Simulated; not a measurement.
# CrAuF3: a trial structure relaxed

Aim: relax a trial structure of CrAuF3 and see where it ends.

Method: DFT PBE, scalar-relativistic, plane waves, PAW.

## (1) Starting point

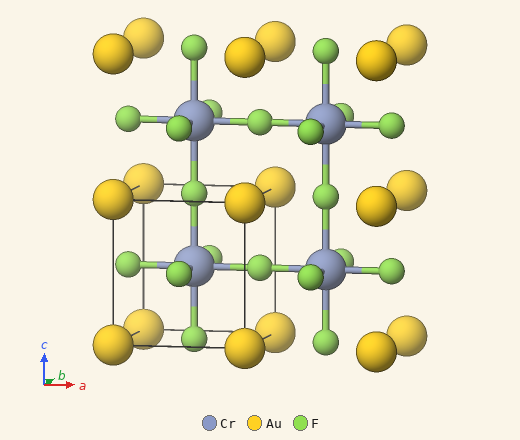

Start, viewed slightly off an axis; chromium light blue, gold amber, fluorine green. 2×1×2 cells are drawn. Atoms on the faces are drawn again on the opposite ones.

Structure file:

```
Cr Au F
1.0
     3.76704    0.00000    0.00000
     0.00000    3.88856    0.00000
     0.00000    0.00000    4.09368
Cr Au F
1 1 3
Direct
  0.50000 0.50000 0.50000
  0.00000 0.00000 0.00000
  0.00000 0.50000 0.50000
  0.50000 0.50000 0.00000
  0.50000 0.00000 0.50000
```

The cell is invented: species swapped into a database cell of TiPbO3 (Pmmm, No. 47), with Cr on the Ti sites, Au on the Pb sites and F on the O sites. Lengths come from tabulated atomic sizes and are only a guess.

## (2) A first look at the guess

Input file input.yaml:

```yaml
crystal:
  lattice:
    - [3.76704172, 0.0, 0.0]
    - [0.0, 3.8885592, 0.0]
    - [0.0, 0.0, 4.09368066]
  atoms:
    - { symbol: Cr, position: [0.5, 0.5, 0.5], spin: 3.0 }
    - { symbol: Au, position: [0.0, 0.0, 0.0] }
    - { symbol: F, position: [0.0, 0.5, 0.5] }
    - { symbol: F, position: [0.5, 0.5, 0.0] }
    - { symbol: F, position: [0.5, 0.0, 0.5] }
basis:
  ecutwfc: 420
kpoints:
  mp_grid: { grid: [4, 4, 4] }
hamiltonian:
  xc: pbe
scf:
  occupations: { method: gaussian, width: 0.1 }
  lower_state_search: "off"
output:
  forces: true
  stress: true
  eigenvalues: true
  populations: true
magnetization:
  spin_polarized: true
```

Started as:

```
dft run input.yaml --threads 1 --pin off --max-ram 2560MiB --backend cpu --events-out ev --progress --plain --runs-dir out
```

Log, shortened:

```text
Warning: RAYON_NUM_THREADS=1 ignored (pool sized by the plan → 1); use --threads N
[...]
Pseudopotentials: kind: paw
Pseudopotential: Cr, paw, valence charge 14, recommended cutoff 420 eV (normal), Cr.paw
Pseudopotential: Au, paw, valence charge 19, recommended cutoff 420 eV (normal), Au.paw
Pseudopotential: F, paw, valence charge 7, recommended cutoff 420 eV (normal), F.paw
Functional definition: PBE
[...]
Crystal: 5 atoms, lattice volume = 59.966 Å³
Basis set: ecut = 420 eV, 1173 PW (Γ), exchange–correlation on 54×54×60 points (8 copies of the dense FFT grid, shifted against one another)
Bands: 35, of which v1, the nominal top of the filled ones, is band 27 counted from 1 (26 counted from 0)
Symmetry: 8 space group operations
Space group: Pmmm (ITA 47), of the structure as read, at distance tolerance 3.9e-5 Å
Magnetic group: BNS 47.249 (UNI 347), of the structure as read, at distance tolerance 3.9e-5 Å
k-points: 27 of 64
[...]
Starting moments: Σ|m| = 3 μB on 1 of 5 sites
[...]
SCF iter   1: F=—  HF=-18954.538447 eV  |F-HF|=—  |Δ(HF+E_count)|=         —  Δρ=1.35e-1 (↑1.35e-1 ↓9.22e-2)  dr2=2.52e1  dr2_m=9.32e-1  M=3.427 μB ∫|m|=3.522 μB  β_m=0.30  ethr=3.10e-3  ⟨swp⟩=5.2  Hψ=6485  notcnv=0
[...]
spin=Collinear: Kerker preconditioning applied to the charge; magnetization (m = ρ↑ − ρ↓) channel mixes plain (no charge-response kernel on spin).
[...]
SCF converged after 14 iterations
Magnetization: 3.4109 μB (28.7054 up, 25.2946 down)
Absolute magnetization: 3.5434 μB (∫|ρ↑−ρ↓|, with the PAW one-centre terms)
Spin contamination: 0.0471 ħ² per cell (⟨S²⟩ above its minimum at these occupations)
Per-site moments (μB) at R_I (Å): [(2.6621098776319796, 0.77695235475), (0.0007655664392447846, 1.1166394042513152), (0.04096374134052175, 0.77695235475), (0.012492095522482328, 0.844321636125), (0.028831450248963972, 0.802015335)]
Free energy (F): -18950.714691 eV
[...]
E sigma→0 (E₀):  -18950.711851 eV
Entropy (-TS):   -0.005680 eV (-1.136 meV/atom)
Fermi energy:    11.928747 eV
[...]
--- Forces (eV/Å), atoms counted from 1 ---
  atom   1  Cr     0.00000000     0.00000000     0.00000000
  atom   2  Au     0.00000000     0.00000000     0.00000000
  atom   3  F      0.00000000     0.00000000     0.00000000
  atom   4  F     -0.00000000     0.00000000     0.00000000
  atom   5  F     -0.00000000     0.00000000     0.00000000
[...]
--- Stress (GPa, compression-positive) ---
       20.709864       0.000000       0.000000
        0.000000      15.327326       0.000000
        0.000000       0.000000      10.380992
  P = ⅓ Tr σ = 15.4727 GPa (154.727 kbar)
--- Band table (eV; the first three rows and the last of 54) ---
[...]
--- Löwdin populations: 5 sites ---
  site symbol       q [e]    m [muB]
     0     Cr     12.6961     3.2195
     1     Au     18.6130     0.0006
     2      F      7.4826     0.0567
     3      F      7.5280     0.0240
     4      F      7.5036     0.0425
  spilling = 0.003274 (of n_electrons = 54.000000)
```

It took 10 s on 1 thread of Intel Xeon at 2.70GHz, shared host; peak memory 0.42 GiB.

Per atom:

| atom | moment in the atom's sphere (μB) | Löwdin electrons |
| --- | --- | --- |
| Cr1 | 2.66 | 12.70 |
| Au2 | 0.00 | 18.61 |
| F3 | 0.04 | 7.48 |
| F4 | 0.01 | 7.53 |
| F5 | 0.03 | 7.50 |

The Löwdin counts miss 0.18 of the 54 electrons, which the atomic orbitals do not span, so they are no charges.

Read-out: pressure 15.5 GPa, largest force 0.00 eV/Å, gap on this mesh none (metal). A cheap, loose relaxation comes first.

## (3) Coarse relaxation

Changes to input.yaml since step 2:

```diff
@@ -27 +27,6 @@
   spin_polarized: true
+relax:
+  adjacent_minimum: "off"
+  f_tol: 0.04
+  max_steps: 70
+  cell: { stress_tol: 0.4 }
```

Started as:

```
dft run input.yaml --threads 1 --pin off --max-ram 2560MiB --backend cpu --events-out ev --progress --plain --runs-dir out
```

Log:

```text
Warning: RAYON_NUM_THREADS=1 ignored (pool sized by the plan → 1); use --threads N
Engine: dft, x86_64-unknown-linux-gnu
Pseudopotentials: kind: paw
Pseudopotential: Cr, paw, valence charge 14, recommended cutoff 420 eV (normal), Cr.paw
Pseudopotential: Au, paw, valence charge 19, recommended cutoff 420 eV (normal), Au.paw
Pseudopotential: F, paw, valence charge 7, recommended cutoff 420 eV (normal), F.paw
Functional definition: PBE
  parameter kappa = 0.804
  parameter beta = 0.06672455060314922
  exchange = pbe_x(kappa = kappa, mu = beta*pi^2/3)
  correlation = pbe_c(beta = beta)
Crystal: 5 atoms, lattice volume = 59.966 Å³
Basis set: ecut = 420 eV, 1173 PW (Γ), exchange–correlation on 54×54×60 points (8 copies of the dense FFT grid, shifted against one another)
Bands: 35, of which v1, the nominal top of the filled ones, is band 27 counted from 1 (26 counted from 0)
Symmetry: 8 space group operations
Space group: Pmmm (ITA 47), of the structure as read, at distance tolerance 3.9e-5 Å
Magnetic group: BNS 47.249 (UNI 347), of the structure as read, at distance tolerance 3.9e-5 Å
k-points: 27 of 64
Non-local potential: Cr, projectors of the file, l = 0: 3, l = 1: 2, l = 2: 3, l = 3: 1
Non-local potential: Au, projectors of the file, l = 0: 3, l = 1: 2, l = 2: 2, l = 3: 1
Non-local potential: F, projectors of the file, l = 0: 2, l = 1: 2, l = 2: 1
PAW form: soft (Blöchl's): semilocal exchange-correlation on the pseudo side does not see the compensation charge
PAW one-centre angular grid: Cr, 590 points (default); XC on 64 Gauss nodes
PAW one-centre angular grid: Au, 590 points (default); XC on 64 Gauss nodes
PAW one-centre angular grid: F, 110 points (default); XC on 64 Gauss nodes
Initial density: superposition of atomic densities (chi_scale 0.1, normalization cell, long waves kept (reshape's long-wave potential 0.02 eV rms))
Starting moments: Σ|m| = 3 μB on 1 of 5 sites
Initial wavefunctions: pseudopotential atomic-orbital guess
Functional: x = pbe(κ = 0.804, μ = 0.2195149727645171), c = pbe(β = 0.06672455060314922)
SCF iter   1: F=—  HF=-18954.538447 eV  |F-HF|=—  |Δ(HF+E_count)|=         —  Δρ=1.35e-1 (↑1.35e-1 ↓9.22e-2)  dr2=2.52e1  dr2_m=9.32e-1  M=3.427 μB ∫|m|=3.522 μB  β_m=0.30  ethr=3.10e-3  ⟨swp⟩=5.2  Hψ=6485  notcnv=0
preconditioner: auto → Kerker (q_TF=auto, 2.681 Å⁻¹)  [metal: Δε(μ)=0.034 eV  Ē_g=11.899 eV  σ=0.100 eV  W_gap=0.19  n_scr=18 (ndim 8)  ℏωp=29.6 eV  f_vac=0.000  D(μ)=1.40/eV (n_scr^D=6)]
spin=Collinear: Kerker preconditioning applied to the charge; magnetization (m = ρ↑ − ρ↓) channel mixes plain (no charge-response kernel on spin).
SCF iter   2: F=—  HF=-18950.676459 eV  |F-HF|=—  |Δ(HF+E_count)|=    3.86e0  Δρ=3.88e-2 (↑3.88e-2 ↓3.58e-2)  dr2=1.89e0  dr2_m=4.08e-1  M=3.322 μB ∫|m|=3.408 μB  β_m=0.30  ethr=3.10e-3  ⟨swp⟩=3.0  Hψ=4250  notcnv=0  defer=75
SCF iter   3: F=—  HF=-18950.628142 eV  |F-HF|=—  |Δ(HF+E_count)|=   4.83e-2  Δρ=2.99e-2 (↑2.99e-2 ↓2.49e-2)  dr2=7.66e-1  dr2_m=2.76e-1  M=3.390 μB ∫|m|=3.470 μB  β_m=0.30  ethr=3.10e-3  ⟨swp⟩=2.0  Hψ=2651  notcnv=0  defer=90
SCF iter   4: F=—  HF=-18950.640298 eV  |F-HF|=—  |Δ(HF+E_count)|=   1.22e-2  Δρ=1.95e-2 (↑1.95e-2 ↓1.79e-2)  dr2=9.46e-2  dr2_m=1.64e-1  M=3.407 μB ∫|m|=3.498 μB  β_m=0.30  ethr=1.42e-3  ⟨swp⟩=2.4  Hψ=2738  notcnv=0  defer=89
SCF iter   5: F=—  HF=-18950.678939 eV  |F-HF|=—  |Δ(HF+E_count)|=   3.86e-2  Δρ=1.33e-2 (↑1.21e-2 ↓1.33e-2)  dr2=3.11e-2  dr2_m=8.14e-2  M=3.406 μB ∫|m|=3.501 μB  β_m=0.30  ethr=1.75e-4  ⟨swp⟩=2.9  Hψ=4007  notcnv=0  defer=88
Mixer restart at iter 5: flushing history
spin-set hold released at iteration 5 (the charge has settled, or the pull on large starting moments outlasts its swing): the magnetisation degrees of freedom join the quasi-Newton model from the next iteration; the mixer history was flushed
SCF iter   6: F=—  HF=-18950.698286 eV  |F-HF|=—  |Δ(HF+E_count)|=   1.93e-2  Δρ=9.59e-3 (↑8.87e-3 ↓9.59e-3)  dr2=2.03e-2  dr2_m=4.29e-2  M=3.407 μB ∫|m|=3.507 μB  β_m=0.65  ethr=5.76e-5  ⟨swp⟩=1.0  Hψ=1797  notcnv=0  defer=88
SCF iter   7: F=—  HF=-18950.717396 eV  |F-HF|=—  |Δ(HF+E_count)|=   1.91e-2  Δρ=7.66e-4 (↑7.66e-4 ↓7.48e-4)  dr2=2.47e-3  dr2_m=1.21e-5  M=3.408 μB ∫|m|=3.525 μB  β_m=0.81  ethr=3.77e-5  ⟨swp⟩=2.0  Hψ=3467  notcnv=0  defer=88
SCF iter   8: F=—  HF=-18950.717266 eV  |F-HF|=—  |Δ(HF+E_count)|=   1.30e-4  Δρ=9.21e-4 (↑9.21e-4 ↓5.24e-4)  dr2=9.74e-4  dr2_m=5.38e-5  M=3.411 μB ∫|m|=3.534 μB  β_m=0.77  ethr=4.57e-6  ⟨swp⟩=1.9  Hψ=2508  notcnv=0  defer=92
SCF iter   9: F=—  HF=-18950.717124 eV  |F-HF|=—  |Δ(HF+E_count)|=   1.43e-4  Δρ=3.77e-4 (↑3.77e-4 ↓1.99e-4)  dr2=1.75e-4  dr2_m=1.82e-5  M=3.410 μB ∫|m|=3.532 μB  β_m=0.74  ethr=1.80e-6  ⟨swp⟩=2.1  Hψ=2950  notcnv=0  defer=92
SCF iter  10: F=—  HF=-18950.717100 eV  |F-HF|=—  |Δ(HF+E_count)|=   2.39e-5  Δρ=8.86e-5 (↑7.24e-5 ↓8.86e-5)  dr2=1.37e-5  dr2_m=3.92e-7  M=3.411 μB ∫|m|=3.534 μB  β_m=0.81  ethr=3.25e-7  ⟨swp⟩=1.6  Hψ=2073  notcnv=0  defer=92
SCF iter  11: F=—  HF=-18950.714691 eV  |F-HF|=—  |Δ(HF+E_count)|=   2.41e-3  Δρ=6.56e-5 (↑6.56e-5 ↓5.63e-5)  dr2=6.90e-6  dr2_m=2.43e-7  M=3.411 μB ∫|m|=3.535 μB  β_m=0.83  ethr=2.53e-8  ⟨swp⟩=2.0  Hψ=3142  notcnv=0  defer=92
SCF iter  12: F=—  HF=-18950.714691 eV  |F-HF|=—  |Δ(HF+E_count)|=   2.84e-7  Δρ=2.52e-5 (↑2.52e-5 ↓2.21e-5)  dr2=1.04e-6  dr2_m=1.06e-8  M=3.411 μB ∫|m|=3.535 μB  β_m=0.85  ethr=1.28e-8  ⟨swp⟩=2.1  Hψ=2479  notcnv=0  defer=92
SCF iter  13: F=—  HF=-18950.714691 eV  |F-HF|=—  |Δ(HF+E_count)|=   6.78e-8  Δρ=1.28e-5 (↑1.28e-5 ↓9.87e-6)  dr2=2.48e-7  dr2_m=1.14e-8  M=3.411 μB ∫|m|=3.535 μB  β_m=0.80  ethr=1.92e-9  ⟨swp⟩=2.0  Hψ=2642  notcnv=0  defer=92
SCF iter  14: F=-18950.714691 eV  HF=-18950.714691 eV  |F-HF|=5.86e-10  |Δ(HF+E_count)|=   2.53e-8  Δρ=4.69e-6 (↑4.69e-6 ↓4.42e-6)  dr2=4.15e-8  dr2_m=1.96e-9  M=3.411 μB ∫|m|=3.535 μB  ethr=1.85e-10  ⟨swp⟩=8.9  Hψ=7183  notcnv=0
SCF 1 converged in 14 iterations: F = -18950.714691 eV  dr2 = 4.15e-8
relax step   1: F+E_penalty+E_count = -18950.71469075 eV  Δ(F+E_penalty+E_count) = +0.000e0 eV  max|allowed force component| = 9.340e-29 eV/Å  Δτ_max = 0.0000 Å  P = +15.473 GPa  Ω = 59.966 Å³  (14 SCF iters, dr2 threshold 1.00e-7 eV, accepted)
[... from here on, the SCF cycles and remarks between the steps are left out ...]
relax step   2: F+E_penalty+E_count = -18950.98617657 eV  Δ(F+E_penalty+E_count) = -2.715e-1 eV  max|allowed force component| = 3.479e-28 eV/Å  Δτ_max = 0.0000 Å  P = +4.263 GPa  Ω = 64.630 Å³  energy of the carried Pulay correction = -1.770e-2 eV  (9 SCF iters, dr2 threshold 5.00e-7 eV, accepted)
relax step   3: F+E_penalty+E_count = -18951.02114324 eV  Δ(F+E_penalty+E_count) = -3.497e-2 eV  max|allowed force component| = 8.835e-30 eV/Å  Δτ_max = 0.0000 Å  P = +0.483 GPa  Ω = 66.542 Å³  energy of the carried Pulay correction = -2.457e-2 eV  (8 SCF iters, dr2 threshold 5.00e-7 eV, accepted)
relax step   4: F+E_penalty+E_count = -18951.03580958 eV  Δ(F+E_penalty+E_count) = -1.467e-2 eV  max|allowed force component| = 4.418e-30 eV/Å  Δτ_max = 0.0000 Å  P = -0.041 GPa  Ω = 66.548 Å³  energy of the carried Pulay correction = -2.457e-2 eV  (8 SCF iters, dr2 threshold 5.00e-7 eV, accepted)
relax step   5: F+E_penalty+E_count = -18951.03626977 eV  Δ(F+E_penalty+E_count) = -4.602e-4 eV  max|allowed force component| = 7.321e-29 eV/Å  Δτ_max = 0.0000 Å  P = +0.027 GPa  Ω = 66.543 Å³  energy of the carried Pulay correction = -2.456e-2 eV  (6 SCF iters, dr2 threshold 4.30e-7 eV, accepted)
relax step   6: F+E_penalty+E_count = -18951.09486687 eV  Δ(F+E_penalty+E_count) = -5.860e-2 eV  max|allowed force component| = 5.301e-29 eV/Å  Δτ_max = 0.0000 Å  P = +1.551 GPa  Ω = 66.543 Å³  stress off target by 2.29e0 GPa  SCF on the basis re-selected at this cell (its energy is not comparable with the rows above)  (9 SCF iters)
relax step   7: F+E_penalty+E_count = -18951.09891998 eV  Δ(F+E_penalty+E_count) = -4.053e-3 eV  max|allowed force component| = 5.049e-30 eV/Å  Δτ_max = 0.0000 Å  P = +0.190 GPa  Ω = 67.466 Å³  energy of the carried Pulay correction = -3.612e-3 eV  (7 SCF iters, dr2 threshold 5.00e-7 eV, accepted)
relax step   8: F+E_penalty+E_count = -18951.10303248 eV  Δ(F+E_penalty+E_count) = -4.112e-3 eV  max|allowed force component| = 7.573e-30 eV/Å  Δτ_max = 0.0000 Å  P = +0.220 GPa  Ω = 67.466 Å³  stress off target by 4.17e-1 GPa  SCF on the basis re-selected at this cell (its energy is not comparable with the rows above)  (6 SCF iters)
relax step   9: F+E_penalty+E_count = -18951.10279600 eV  Δ(F+E_penalty+E_count) = +2.365e-4 eV  max|allowed force component| = 6.721e-29 eV/Å  Δτ_max = 0.0000 Å  P = +0.000 GPa  Ω = 67.624 Å³  energy of the carried Pulay correction = -5.697e-4 eV  (5 SCF iters, dr2 threshold 4.35e-7 eV, accepted)
relax step  10: F+E_penalty+E_count = -18951.10370785 eV  Δ(F+E_penalty+E_count) = -9.119e-4 eV  max|allowed force component| = 7.826e-29 eV/Å  Δτ_max = 0.0000 Å  P = +0.006 GPa  Ω = 67.624 Å³  stress off target by 3.90e-2 GPa  SCF on the basis re-selected at this cell (its energy is not comparable with the rows above)  (6 SCF iters)
basis re-selected at this cell: Δ(F+E_penalty+E_count) = -9.119e-4 eV, ΔP = +0.006 GPa vs the last step (what re-selecting the basis moved, of the pressure what is left beyond the Pulay correction that the steps carried, after the strain that the cell walked since its last selection, with what the two solves' SCF thresholds leave and, on support functions, any second-order correction that the steps lacked; it is no measure of the basis error at this ecutwfc). This SCF's stress stands 3.90e-2 GPa from its target on what of the cell is left free (relax.cell.stress_tol is 4.00e-1 GPa) and its largest allowed force component is 7.83e-29 eV/Å (relax.f_tol is 4.00e-2 eV/Å): within both
SCF converged after 6 iterations
Magnetization: 3.4409 μB (28.7205 up, 25.2795 down)
Absolute magnetization: 3.6567 μB (∫|ρ↑−ρ↓|, with the PAW one-centre terms)
Spin contamination: 0.0901 ħ² per cell (⟨S²⟩ above its minimum at these occupations)
Per-site moments (μB) at R_I (Å): [(2.8773927571723337, 0.8398666283882177), (-0.01751929364837273, 1.1880787384478166), (0.012246861279257025, 0.8398666283882177), (0.01191462208120547, 0.840662783256211), (0.012053033580007574, 0.8403303726937177)]
Free energy (F): -18951.103708 eV
Harris-Foulkes:  -18951.103708 eV  (|F-HF|=1.06e-10)
Internal energy: -18951.093922 eV  (E = F + TS)
E sigma→0 (E₀):  -18951.098815 eV
Entropy (-TS):   -0.009785 eV (-1.957 meV/atom)
Fermi energy:    9.643677 eV
--- Per-component energies (eV) ---
  E_band       = -697.154959
  E_kinetic    = 1563.078044
  E_local      = -5473.376305  (includes V_loc(G=0)·N_el)
  E_nonlocal   = 382.038273
  E_hartree    = 2193.924909
  E_xc         = -600.786284
  E_vxc        = -751.432262  (∫ρ·V_xc dr)
  E_paw        = -11508.276112  (= ΣΔE_a)
  E_vpaw       = -805.320905  (= ΣTr[D̂ρ^β])
  E_aug_tail   = 0.008288  (compensation charges beyond the density's cutoff)
  E_ewald      = -5507.704734
  E_smearing   = -0.009785  (= −TS)
  E_closure    = 0.000000  (closes the sum)
  Σ components = -18951.103708   (vs F -18951.103708, Δ=0.00e0)
--- Forces (eV/Å), atoms counted from 1 ---
  atom   1  Cr    -0.00000000    -0.00000000     0.00000000
  atom   2  Au     0.00000000     0.00000000     0.00000000
  atom   3  F      0.00000000     0.00000000     0.00000000
  atom   4  F     -0.00000000    -0.00000000     0.00000000
  atom   5  F      0.00000000    -0.00000000     0.00000000
  max |Σ_I F_I| component: 2.40e-28 eV/Å
--- Stress (GPa, compression-positive) ---
        0.039048       0.000000       0.000000
        0.000000       0.002299       0.000000
        0.000000       0.000000      -0.023429
  P = ⅓ Tr σ = 0.0060 GPa (0.060 kbar)
--- Band table (eV; the first three rows and the last of 54) ---
  k-point 0 ↑: bands = ["-93.8454", "-63.9116", "-45.3904", "-45.3903", "-45.3902", "-35.2622", "-35.2617", "-35.2614", "-14.9089", "-14.4130", "-14.4084", "2.8305", "2.8317", "2.8326", "4.6031", "4.6044", "4.6064", "4.6481", "4.6483", "4.6484", "7.1167", "7.1184", "7.1814", "7.1820", "7.1825", "7.7694", "8.0565", "8.0571", "8.0580", "9.1464", "9.1496", "16.9901", "18.5942", "18.6003", "18.6088"]
[... 3 lines left out ...]
--- Relaxed structure (7 steps of the walk, 7 accepted, 3 SCFs on fresh bases) ---
  F+E_penalty+E_count = -18951.10370785 eV   max|allowed force component| = 7.826e-29 eV/Å   (the final SCF, on the basis selected at the relaxed cell)
  cell:  # Å, volume = 67.6239 Å³
    - [4.072080622488329, 0.0, 0.0]
    - [0.0, 4.074329079727116, 0.0]
    - [0.0, 0.0, 4.075940767302842]
  atoms:
    - { symbol: Cr, position: [0.49999999999999994, 0.5, 0.49999999999999994] }
    - { symbol: Au, position: [4.0900634238523613e-35, 0.0, 0.0] }
    - { symbol: F, position: [1.4315221983483263e-34, 0.5, 0.49999999999999994] }
    - { symbol: F, position: [0.49999999999999994, 0.5, 0.0] }
    - { symbol: F, position: [0.49999999999999994, 0.0, 0.49999999999999994] }
--- Löwdin populations: 5 sites ---
  site symbol       q [e]    m [muB]
     0     Cr     12.6501     3.3280
     1     Au     18.5804    -0.0297
     2      F      7.5290     0.0237
     3      F      7.5294     0.0233
     4      F      7.5293     0.0234
  spilling = 0.003366 (of n_electrons = 54.000000)
```

It took 64 s on 1 thread of Intel Xeon at 2.70GHz, shared host; peak memory 0.45 GiB.

Relaxation path:

```
step  E - E(step 1) (eV/cell)  largest force component (eV/Å)  pressure (GPa)  volume (Å³)
   1                   0.0000                          0.0000           15.47        59.97
   2                  -0.2715                          0.0000            4.26        64.63
   3                  -0.3065                          0.0000            0.48        66.54
   4                  -0.3211                          0.0000           -0.04        66.55
   5                  -0.3216                          0.0000            0.03        66.54
   6                  -0.3802                          0.0000            1.55        66.54
   7                  -0.3842                          0.0000            0.19        67.47
   8                  -0.3883                          0.0000            0.22        67.47
   9                  -0.3881                          0.0000            0.00        67.62
  10                  -0.3890                          0.0000            0.01        67.62
```

Step 1 is the start. Steps 6, 8, 10 each repeat the geometry before them on a plane-wave basis chosen anew, so the energy can jump there without any move.

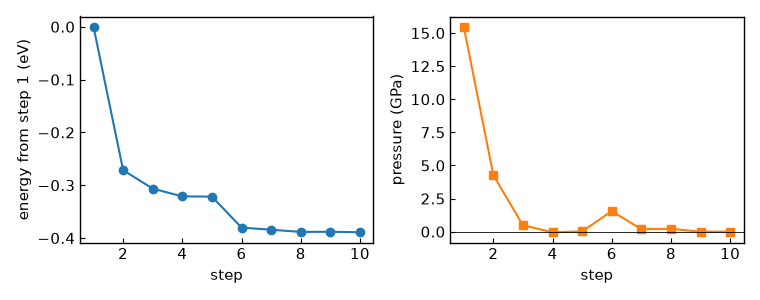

Energy and pressure along the relaxation.

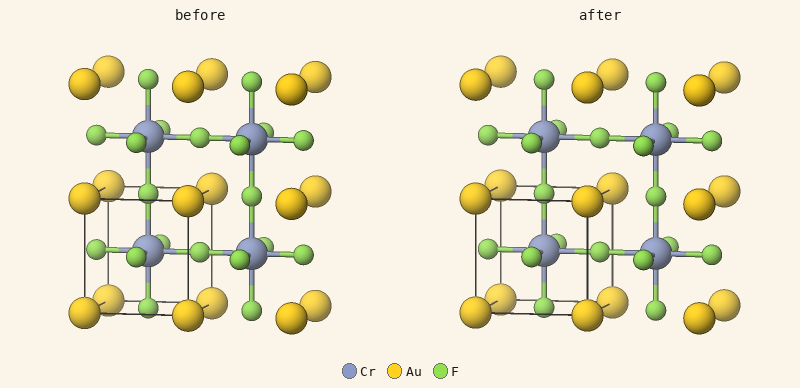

Before and after, at one scale.

|  | before | after | change |
| --- | --- | --- | --- |
| a (Å) | 3.767 | 4.072 | +8.1 % |
| b (Å) | 3.889 | 4.074 | +4.8 % |
| c (Å) | 4.094 | 4.076 | -0.4 % |
| volume (Å³/atom) | 11.99 | 13.52 | +12.8 % |
| shortest distance (Å) | 1.884 | 2.036 | +8.1 % |
| space group (0.01 Å) | Pmmm | Pm-3m | changed |

Forces and stress were held to the start's 8 operations: a distortion of lower symmetry was not tested.

By site:

| atom | moment in the atom's sphere (μB) | Löwdin electrons |
| --- | --- | --- |
| Cr1 | 2.88 | 12.65 |
| Au2 | -0.02 | 18.58 |
| F3 | 0.01 | 7.53 |
| F4 | 0.01 | 7.53 |
| F5 | 0.01 | 7.53 |

The Löwdin counts miss 0.18 of the 54 electrons, which the atomic orbitals do not span, so they are no charges.

[end of part 1 of 2]
